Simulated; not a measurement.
**CCSD(T)/6-31G(d) (spherical functions) run of C5H12S (SMILES CCCCCS)**

What is the vertical ionisation energy of C5H12S at CCSD(T)/6-31G* (spherical functions)? 

The results are computed with an electronic-structure code.

32 further runs of the same task are left out: 32 set aside as unsound or not needed. Runs told in other sessions of the task aren't counted.

## Step 1: The molecule

C5H12S has 18 atoms, charge 0, and is taken as a singlet. As SMILES, `CCCCCS`. The shape is that of a PBE0-D4/def2-TZVP optimisation. This is one conformer, not always the lowest.

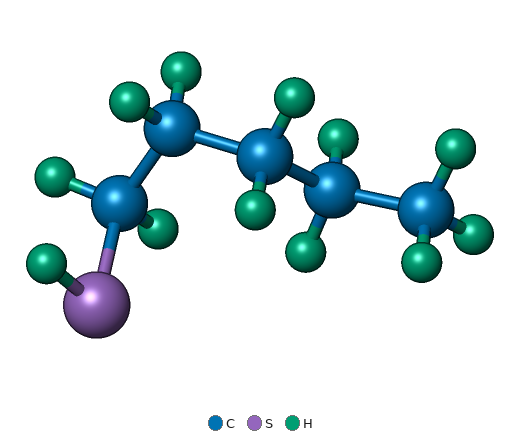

The structure, seen from a chosen angle (carbon blue, sulfur purple, hydrogen teal).

## Step 2: The energy at CCSD(T)/6-31G(d) (spherical functions)

Input file input.yaml:

```yaml
basis:
  gaussian:
    orbitals: 6-31G_st_-spherical.json
crystal:
  periodic: [false, false, false]
  atoms:
    - symbol: C
      position_ang: [-0.997990, 2.375080, 0.021870]
    - symbol: C
      position_ang: [-0.913230, 0.862710, 0.132680]
    - symbol: C
      position_ang: [0.488290, 0.382170, 0.473370]
    - symbol: C
      position_ang: [0.599160, -1.117710, 0.702290]
    - symbol: C
      position_ang: [0.203520, -1.990090, -0.478500]
    - symbol: S
      position_ang: [1.132020, -1.686180, -2.006490]
    - symbol: H
      position_ang: [-0.715470, 2.855490, 0.962910]
    - symbol: H
      position_ang: [-0.323320, 2.748310, -0.753500]
    - symbol: H
      position_ang: [-2.008450, 2.704790, -0.230060]
    - symbol: H
      position_ang: [-1.616230, 0.507630, 0.896320]
    - symbol: H
      position_ang: [-1.237600, 0.416810, -0.813540]
    - symbol: H
      position_ang: [1.173390, 0.676780, -0.328450]
    - symbol: H
      position_ang: [0.831710, 0.896180, 1.378220]
    - symbol: H
      position_ang: [1.625970, -1.364550, 0.993610]
    - symbol: H
      position_ang: [-0.035790, -1.404720, 1.550500]
    - symbol: H
      position_ang: [0.287220, -3.046900, -0.219750]
    - symbol: H
      position_ang: [-0.837330, -1.817510, -0.762110]
    - symbol: H
      position_ang: [2.344150, -1.998270, -1.519380]
total_charge: 0
correlation:
  method: ccsd_t
  frozen_orbitals: {C: 1, H: 0, S: 5}
accuracy: high
scf:
  omitted_lower_state_checks: [cluster_reference, increment]
```

The basis set 6-31G* is read from a file made from the Basis Set Exchange's data (not shown).

Launch:

```
dft run input.yaml --threads 1 --pin off --max-ram 3480MiB --events-out events.jsonl --progress --plain --runs-dir runs
```

The log of the run:

```text
Warning: RAYON_NUM_THREADS=1 ignored (pool sized by the plan → 1); use --threads N
Functional definition: HF
  name "HF"
  exchange = exact_x
  correlation = 0
these checks for a lower state are left out or cut short: cluster_reference, increment
2893 factors; integrals over basis functions are off by at most 9.1e-9 eV
mean field evaluation 1: about -16156.0547 eV, gradient 3.0e1 eV
mean field evaluation 2: about -16156.0540 eV, gradient 3.0e1 eV
mean field evaluation 4: about -16159.0182 eV, gradient 3.5e0 eV
mean field evaluation 8: about -16159.0554 eV, gradient 7.5e-5 eV
mean field -16159.05539741 eV, -593.8343328537 hartree, gradient 2.6e-8 eV, S^2 0.000000; 0 other end points of the search recorded, 0 dependent functions left out
10 core orbitals not correlated: weight in the atoms' cores, before any rotation towards them, 1.000 or more for the frozen orbitals, at most 0.000 for the correlated occupied ones
reference -16159.05539741 eV, -593.8343328537 hartree; 19, 19 occupied and 83, 83 virtual orbitals, 2893 factors
second order -21.03729499 eV of doubles, -0.00000000 eV of singles
cycle   1  -22.45436824 eV  change    -1.4e0 eV  update   9.8e-2
cycle   2  -23.11632431 eV  change   -6.6e-1 eV  update   2.9e-2
cycle   3  -23.20453264 eV  change   -8.8e-2 eV  update   9.1e-3
cycle   4  -23.20843874 eV  change   -3.9e-3 eV  update   2.3e-3
cycle   5  -23.20914341 eV  change   -7.0e-4 eV  update   6.3e-4
cycle   6  -23.20917152 eV  change   -2.8e-5 eV  update   1.8e-4
cycle   7  -23.20917325 eV  change   -1.7e-6 eV  update   5.2e-5
cycle   8  -23.20917838 eV  change   -5.1e-6 eV  update   1.9e-5
cycle   9  -23.20917295 eV  change    5.4e-6 eV  update   5.9e-6
cycle  10  -23.20916943 eV  change    3.5e-6 eV  update   1.8e-6
cycle  11  -23.20916966 eV  change   -2.3e-7 eV  update   6.1e-7
cycle  12  -23.20916989 eV  change   -2.2e-7 eV  update   1.8e-7
cycle  13  -23.20917005 eV  change   -1.6e-7 eV  update   7.7e-8
cycle  14  -23.20917012 eV  change   -7.4e-8 eV  update   4.2e-8
cycle  15  -23.20917014 eV  change   -2.1e-8 eV  update   2.9e-8
cycle  16  -23.20917005 eV  change    9.5e-8 eV  update   1.3e-7
cycle  17  -23.20917004 eV  change    4.6e-9 eV  update   2.8e-8
cycle  18  -23.20917004 eV  change   1.8e-10 eV  update   7.0e-9
cycle  19  -23.20917004 eV  change   8.4e-10 eV  update   2.5e-9
perturbative correction -0.66951737 eV, -0.0246043095 hartree
Total energy: -16182.93408482 eV, -594.7118584305 hartree
Checks for a lower state left out: cluster_reference, increment
```

It took 2 min on 1 thread of Arm Neoverse V1, shared host; peak memory 1.1 GiB.

## Step 3: The doublet cation

Input file molecule.yaml:

```yaml
crystal:
  periodic: [false, false, false]
  atoms:
    - {symbol: C, position_ang: [-0.997990, 2.375080, 0.021870]}
    - {symbol: C, position_ang: [-0.913230, 0.862710, 0.132680]}
    - {symbol: C, position_ang: [0.488290, 0.382170, 0.473370]}
    - {symbol: C, position_ang: [0.599160, -1.117710, 0.702290]}
    - {symbol: C, position_ang: [0.203520, -1.990090, -0.478500]}
    - {symbol: S, position_ang: [1.132020, -1.686180, -2.006490]}
    - {symbol: H, position_ang: [-0.715470, 2.855490, 0.962910]}
    - {symbol: H, position_ang: [-0.323320, 2.748310, -0.753500]}
    - {symbol: H, position_ang: [-2.008450, 2.704790, -0.230060]}
    - {symbol: H, position_ang: [-1.616230, 0.507630, 0.896320]}
    - {symbol: H, position_ang: [-1.237600, 0.416810, -0.813540]}
    - {symbol: H, position_ang: [1.173390, 0.676780, -0.328450]}
    - {symbol: H, position_ang: [0.831710, 0.896180, 1.378220]}
    - {symbol: H, position_ang: [1.625970, -1.364550, 0.993610]}
    - {symbol: H, position_ang: [-0.035790, -1.404720, 1.550500]}
    - {symbol: H, position_ang: [0.287220, -3.046900, -0.219750]}
    - {symbol: H, position_ang: [-0.837330, -1.817510, -0.762110]}
    - {symbol: H, position_ang: [2.344150, -1.998270, -1.519380]}
basis:
  gaussian:
    orbitals: 6-31G_st_-spherical.json
scf:
  omitted_lower_state_checks: [cluster_reference, increment]
accuracy: high
total_charge: 1
correlation:
  method: ccsd_t
  frozen_orbitals: {C: 1, H: 0, S: 5}
magnetization:
  spin_polarized: true
  initial_magnetization: 1
```

The basis set 6-31G* is read from a file made from the Basis Set Exchange's data (not shown).

Launch:

```
dft run molecule.yaml --threads 1 --pin off --max-ram 3480MiB --events-out events.jsonl --progress --plain --runs-dir runs
```

The log of the run:

```text
Warning: RAYON_NUM_THREADS=1 ignored (pool sized by the plan → 1); use --threads N
Functional definition: HF
  name "HF"
  exchange = exact_x
  correlation = 0
these checks for a lower state are left out or cut short: cluster_reference, increment
2893 factors; integrals over basis functions are off by at most 9.1e-9 eV
mean field evaluation 1: about -16145.3593 eV, gradient 3.1e1 eV
mean field evaluation 2: about -16145.3581 eV, gradient 3.1e1 eV
mean field evaluation 4: about -16150.8615 eV, gradient 3.1e0 eV
mean field evaluation 8: about -16150.9725 eV, gradient 1.4e-1 eV
mean field -16150.97319109 eV, -593.5373172497 hartree, gradient 1.9e-8 eV, S^2 0.762550; 0 other end points of the search recorded, 0 dependent functions left out
10 core orbitals not correlated: weight in the atoms' cores, before any rotation towards them, 1.000 or more for the frozen orbitals, at most 0.000 for the correlated occupied ones
reference -16150.97319109 eV, -593.5373172497 hartree; 19, 18 occupied and 83, 84 virtual orbitals, 2893 factors
second order -20.37505574 eV of doubles, -0.00000000 eV of singles
cycle   1  -21.84153728 eV  change    -1.5e0 eV  update   1.0e-1
cycle   2  -22.52530247 eV  change   -6.8e-1 eV  update   3.3e-2
cycle   3  -22.63206858 eV  change   -1.1e-1 eV  update   1.6e-2
cycle   4  -22.63817766 eV  change   -6.1e-3 eV  update   7.2e-3
cycle   5  -22.63844686 eV  change   -2.7e-4 eV  update   5.1e-3
cycle   6  -22.63860324 eV  change   -1.6e-4 eV  update   2.7e-3
cycle   7  -22.63860062 eV  change    2.6e-6 eV  update   1.2e-3
cycle   8  -22.63885586 eV  change   -2.6e-4 eV  update   5.7e-4
cycle   9  -22.63890076 eV  change   -4.5e-5 eV  update   2.7e-4
cycle  10  -22.63885457 eV  change    4.6e-5 eV  update   1.3e-4
cycle  11  -22.63890769 eV  change   -5.3e-5 eV  update   6.3e-5
cycle  12  -22.63891722 eV  change   -9.5e-6 eV  update   2.9e-5
cycle  13  -22.63892395 eV  change   -6.7e-6 eV  update   1.6e-5
cycle  14  -22.63893082 eV  change   -6.9e-6 eV  update   7.1e-6
cycle  15  -22.63892966 eV  change    1.2e-6 eV  update   3.5e-6
cycle  16  -22.63893037 eV  change   -7.1e-7 eV  update   1.9e-6
cycle  17  -22.63893061 eV  change   -2.4e-7 eV  update   9.4e-7
cycle  18  -22.63893085 eV  change   -2.4e-7 eV  update   6.0e-7
cycle  19  -22.63893087 eV  change   -2.3e-8 eV  update   3.6e-7
cycle  20  -22.63893086 eV  change    8.9e-9 eV  update   2.2e-7
cycle  21  -22.63893083 eV  change    2.9e-8 eV  update   1.3e-7
cycle  22  -22.63893082 eV  change    1.1e-8 eV  update   8.3e-8
cycle  23  -22.63893082 eV  change   -2.7e-9 eV  update   5.6e-8
cycle  24  -22.63893082 eV  change   6.6e-10 eV  update   4.1e-8
cycle  25  -22.63893082 eV  change  -4.2e-10 eV  update   3.2e-8
cycle  26  -22.63893066 eV  change    1.6e-7 eV  update   1.0e-7
cycle  27  -22.63893065 eV  change    1.7e-8 eV  update   2.5e-8
cycle  28  -22.63893064 eV  change    7.0e-9 eV  update   9.6e-9
cycle  29  -22.63893064 eV  change    2.0e-9 eV  update   5.5e-9
cycle  30  -22.63893064 eV  change   5.3e-10 eV  update   3.2e-9
perturbative correction -0.66274441 eV, -0.0243554077 hartree
Total energy: -16174.27486613 eV, -594.3936380130 hartree
Checks for a lower state left out: cluster_reference, increment
```

It took 9.4 min on 1 thread of Arm Neoverse V1, shared host; peak memory 2.5 GiB.

## Step 4: What came out

Level: CCSD(T)/6-31G* (spherical functions), 10 core orbitals frozen.

| quantity | value |
| --- | --- |
| singlet C5H12S: total energy | -594.71186 Eh |
| singlet C5H12S: correlation energy (10 core orbitals frozen) | -877.5 mEh |
| singlet C5H12S: (T) correction | -24.60 mEh |
| singlet C5H12S: T1 diagnostic | 0.008 |
| doublet cation: total energy | -594.39364 Eh |
| doublet cation: correlation energy (10 core orbitals frozen) | -856.3 mEh |
| doublet cation: (T) correction | -24.36 mEh |
| doublet cation: ⟨S²⟩ of the reference determinant | 0.763 |
| doublet cation: T1 diagnostic | 0.013 |
| vertical ionisation energy (to the doublet cation) | 8.659 eV |

In words: The vertical ionisation energy comes to 8.66 eV (835 kJ/mol). The triples (singlet C5H12S) make up 2.8 % of the correlation energy. The triples (doublet cation) make up 2.8 % of the correlation energy.
